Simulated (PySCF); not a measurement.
NMR shielding calculation of CH4LiO (charge +1)

CH4LiO, charge +1, computed with GIAO PBE0/pcSseg-1 NMR shielding, non-relativistic, gas phase (PySCF 2.14.0).

The geometry comes from this level: GFN2-xTB, MD frame. Figures and captions count atoms from 1; the log counts them from 0 in places.

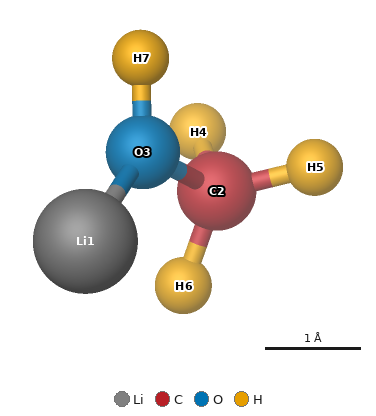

Fig. 1: The structure (ball-and-stick view, seen at an oblique angle; atoms are numbered from 1 in the order of the input). Sticks mark near contacts. Bond lengths as drawn: C–H 1.07 to 1.09 Å, C–O 1.47 Å, H–O 0.99 Å and Li–O 1.69 Å.

Summary

| quantity | value |
| --- | --- |
| outcome | converged |
| total energy | −122.886813 hartree |
| HOMO | −14.12 eV |
| LUMO | −5.36 eV |
| isotropic shielding, Li | 92.0 ppm |
| isotropic shielding, C | 125.7 ppm |
| isotropic shielding, O | 329.8 ppm |
| isotropic shielding, H | 27.0 to 28.4 ppm |
| hardware | 1 CPU thread, shared host |
| wall time | 3.1 s |
| peak memory | 0.32 GiB |

Input
```
{"job": {"kind": "nmr", "xc": "PBE0", "basis": "pcSseg-1", "pop": false}, "charge": 1, "multiplicity": 1, "parts": [{"atoms": "0-0", "charge": 1, "multiplicity": 1}, {"atoms": "1-6", "charge": 0, "multiplicity": 1}]}
Li    -0.526742    -1.465676     1.056264
C     -0.869588     0.983450    -0.386828
O     -0.203237     0.133486     0.617373
H     -0.864562     2.039164    -0.110704
H     -0.269439     1.056342    -1.267040
H     -1.860950     0.590764    -0.378828
H      0.568532     0.658323     0.939372
```

The first line tells a small driver script what to run in PySCF; the rest is the geometry in Å.

Launch command:
```bash
OMP_NUM_THREADS=1 python <driver script> task.json out
```

Output
```
coarse grid: 5728 points
cycle   1  E = -122.8112898056  dE =  2.813e-01  |g| = 5.595e-01  |ddm| = 1.938e+00
cycle   2  E = -122.7568684963  dE =  5.442e-02  |g| = 7.879e-01  |ddm| = 6.214e-01
cycle   3  E = -122.8639859312  dE = -1.071e-01  |g| = 5.178e-02  |ddm| = 4.003e-01
cycle   4  E = -122.8644760963  dE = -4.902e-04  |g| = 1.048e-02  |ddm| = 3.016e-02
cycle   5  E = -122.8644980213  dE = -2.193e-05  |g| = 4.447e-03  |ddm| = 9.097e-03
cycle   6  E = -122.8645025472  dE = -4.526e-06  |g| = 2.567e-04  |ddm| = 2.747e-03
final grid: 54752 points
cycle   7  E = -122.8867996925  dE = -9.520e-05  |g| = 8.241e-03  |ddm| = 1.672e-02
cycle   8  E = -122.8867923813  dE =  7.311e-06  |g| = 1.055e-02  |ddm| = 9.262e-03
cycle   9  E = -122.8868131247  dE = -2.074e-05  |g| = 1.169e-03  |ddm| = 5.156e-03
cycle  10  E = -122.8868133500  dE = -2.254e-07  |g| = 2.715e-04  |ddm| = 7.115e-04
cycle  11  E = -122.8868133652  dE = -1.517e-08  |g| = 3.561e-05  |ddm| = 1.799e-04
cycle  12  E = -122.8868133655  dE = -3.054e-10  |g| = 4.486e-06  |ddm| = 2.972e-05
converged SCF energy = -122.8868133655

GIAO shielding tensors (ppm)
atom      isotropic    diamagn.    paramagn.     s11        s22        s33       span
  0 Li      91.976      97.621      -5.645     85.146     86.983    103.800     18.654
  1 C      125.692     243.388    -117.696     77.424    105.609    194.043    116.618
  2 O      329.840     392.091     -62.250    292.304    308.813    388.405     96.101
  3 H       26.999      26.875       0.124     23.634     25.278     32.085      8.450
  4 H       27.160      28.331      -1.171     23.231     25.671     32.578      9.347
  5 H       27.439      27.620      -0.180     23.768     24.970     33.580      9.812
  6 H       28.434      29.599      -1.165     18.394     25.263     41.646     23.252

== part 1 alone, relaxed ==
coarse grid: 1080 points
cycle   1  E = -7.2615756402  dE =  1.811e-01  |g| = 1.526e-02  |ddm| = 6.120e-01
cycle   2  E = -7.2616296107  dE = -5.397e-05  |g| = 2.496e-04  |ddm| = 1.639e-02
cycle   3  E = -7.2616296253  dE = -1.457e-08  |g| = 5.202e-07  |ddm| = 2.470e-04
final grid: 10848 points
cycle   4  E = -7.2588580702  dE = -9.277e-08  |g| = 1.105e-05  |ddm| = 5.274e-04
cycle   5  E = -7.2588580702  dE = -2.894e-11  |g| = 1.990e-07  |ddm| = 8.075e-06
converged SCF energy = -7.2588580702

GIAO shielding tensors (ppm)
atom      isotropic    diamagn.    paramagn.     s11        s22        s33       span
  0 Li      95.155      95.155      -0.000     95.155     95.155     95.155      0.000

== part 2 alone, relaxed ==
coarse grid: 4656 points
cycle   1  E = -115.4925571941  dE =  7.734e-02  |g| = 5.773e-01  |ddm| = 1.847e+00
cycle   2  E = -115.4432119938  dE =  4.935e-02  |g| = 7.916e-01  |ddm| = 8.378e-01
cycle   3  E = -115.5525139268  dE = -1.093e-01  |g| = 4.170e-02  |ddm| = 5.007e-01
cycle   4  E = -115.5527969961  dE = -2.831e-04  |g| = 1.661e-02  |ddm| = 3.013e-02
cycle   5  E = -115.5528586200  dE = -6.162e-05  |g| = 3.727e-03  |ddm| = 1.239e-02
cycle   6  E = -115.5528615883  dE = -2.968e-06  |g| = 2.016e-04  |ddm| = 2.294e-03
final grid: 43904 points
cycle   7  E = -115.5748090321  dE = -1.053e-05  |g| = 7.225e-03  |ddm| = 1.078e-02
cycle   8  E = -115.5748022807  dE =  6.751e-06  |g| = 9.515e-03  |ddm| = 8.246e-03
cycle   9  E = -115.5748189712  dE = -1.669e-05  |g| = 6.429e-04  |ddm| = 4.738e-03
cycle  10  E = -115.5748190536  dE = -8.245e-08  |g| = 6.950e-05  |ddm| = 4.521e-04
cycle  11  E = -115.5748190547  dE = -1.035e-09  |g| = 8.923e-06  |ddm| = 5.163e-05
cycle  12  E = -115.5748190547  dE = -1.592e-11  |g| = 1.423e-06  |ddm| = 8.453e-06
converged SCF energy = -115.5748190547

GIAO shielding tensors (ppm)
atom      isotropic    diamagn.    paramagn.     s11        s22        s33       span
  0 C      132.518     243.782    -111.264    103.471    111.717    182.366     78.895
  1 O      331.711     386.792     -55.081    284.649    310.238    400.247    115.598
  2 H       27.910      29.280      -1.369     23.986     26.109     33.637      9.651
  3 H       27.911      29.281      -1.370     23.987     26.109     33.637      9.650
  4 H       27.965      28.691      -0.726     24.814     25.916     33.164      8.351
  5 H       32.031      31.543       0.488     22.710     29.238     44.143     21.433
```

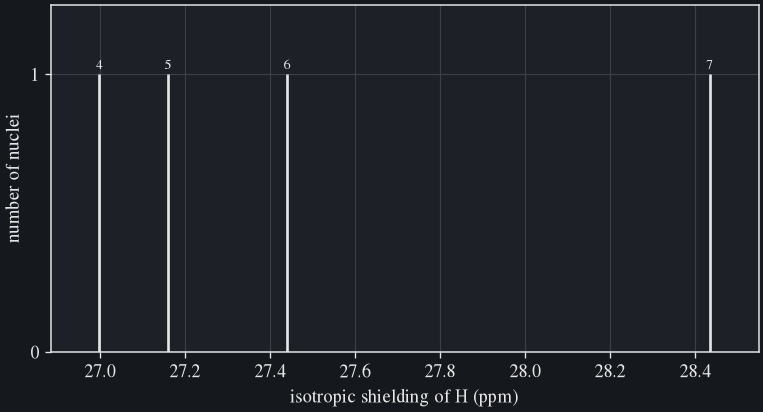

Fig. 2: Isotropic shieldings of the hydrogen nuclei in this fixed geometry, labelled by atom number; shielding grows to the right, so chemical shift grows to the left. The least shielded is H4 (27.0 ppm), the most shielded H7 (28.4 ppm).

Hardware used: one thread of Intel Xeon Platinum 8488C. The machine was shared with other jobs.
